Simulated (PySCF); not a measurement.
C₇H₁₂N₂ (SMILES CC(C)c1cn(C)cn1)

```xyz
21

C    -2.3769    0.8368   -0.5843
C    -1.5975    0.1366    0.5299
C    -2.1848   -1.2493    0.8008
C    -0.1600    0.0096    0.1367
C     0.9523    0.5216    0.7473
N     2.0259    0.1322   -0.0077
C     3.4089    0.4054    0.2590
C     1.5177   -0.5959   -1.0285
N     0.2194   -0.6868   -0.9736
H    -3.4262    0.9336   -0.3149
H    -1.9714    1.8294   -0.7675
H    -2.2968    0.2567   -1.4992
H    -1.6516    0.7398    1.4435
H    -3.2418   -1.1742    1.0466
H    -2.0688   -1.8682   -0.0849
H    -1.6677   -1.7285    1.6295
H     1.0660    1.1184    1.6292
H     3.9538    0.4973   -0.6808
H     3.5003    1.3378    0.8158
H     3.8586   -0.4003    0.8471
H     2.1319   -1.0350   -1.7898
```

Geometry: GFN2-xTB.

Theory: PBE0/pcSseg-1, SCF density, gas phase, non-relativistic (PySCF 2.14.0).

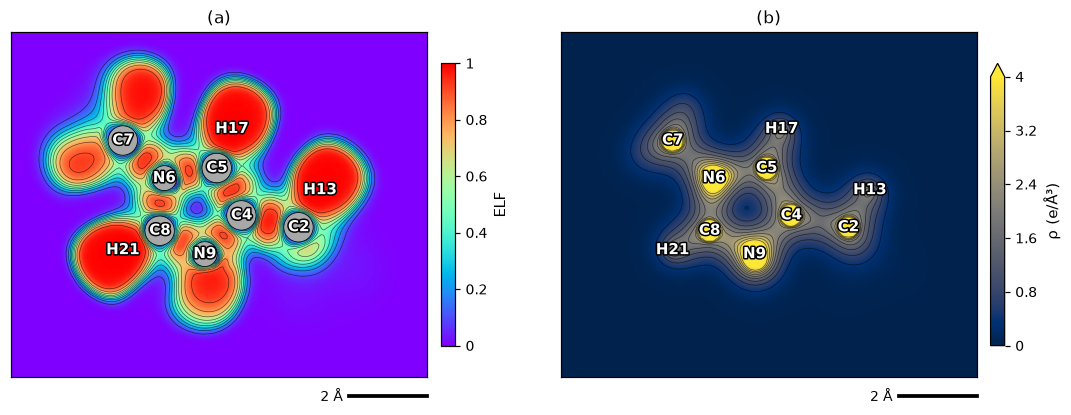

Figure 1. (a) electron localisation function; (b) total electron density on the plane of atoms C7, N6 and C8. Grey discs cover the atomic cores in the ELF map.

**Interpret the plot.**

- The plane passes through C, N and H nuclei.
- C–N (1.30 Å): ρ is about 2.6 e/Å³ halfway; the ELF peaks at about 0.90 between the atoms, as expected for a covalent bond.
- C–C (1.37 Å): the density is about 2.2 e/Å³ at the midpoint; the ELF peaks at about 0.95 between the atoms: a covalent bond.
- C–H (1.07 Å): the density is about 2 e/Å³ at the midpoint; the ELF climbs to about 1 towards the hydrogen, as it does in any bond to H (a covalent bond by its length).
- C–N (1.35 Å): ρ is about 2.3 e/Å³ halfway; the ELF peaks at about 0.90 between the atoms; localised, covalent bonding.
- C–N (1.43 Å): the density is about 2 e/Å³ at the midpoint; the ELF peaks at about 0.95 between the atoms, as expected for a shared electron pair.
- The ELF also peaks beside N9, away from the bonds: lone-pair regions.

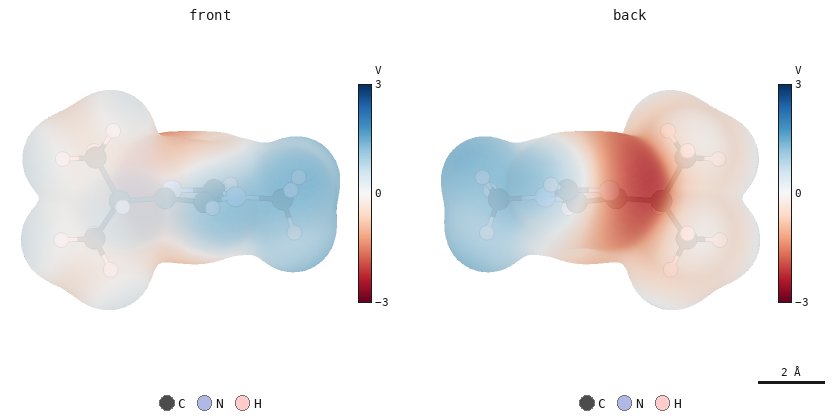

Figure 2. The molecular electrostatic potential painted on the density surface at 0.002 e/bohr³, seen from the front and from behind; red is negative and blue positive.

**Where is the surface potential most negative and most positive?**

The most negative region (about −2.1 V, or −48 kcal/mol for a unit charge) lies over N9, the most positive (about +1.3 V, or +30 kcal/mol for a unit charge) over H18 and H19. N9 is a likely acceptor of a hydrogen bond.

Run time: the PBE0/pcSseg-1 NMR shielding run behind this (21 atoms in its input) took 2.5 min on one thread of Intel Xeon at 2.5 GHz, with a peak memory of 1 GiB. The host was shared with other jobs.
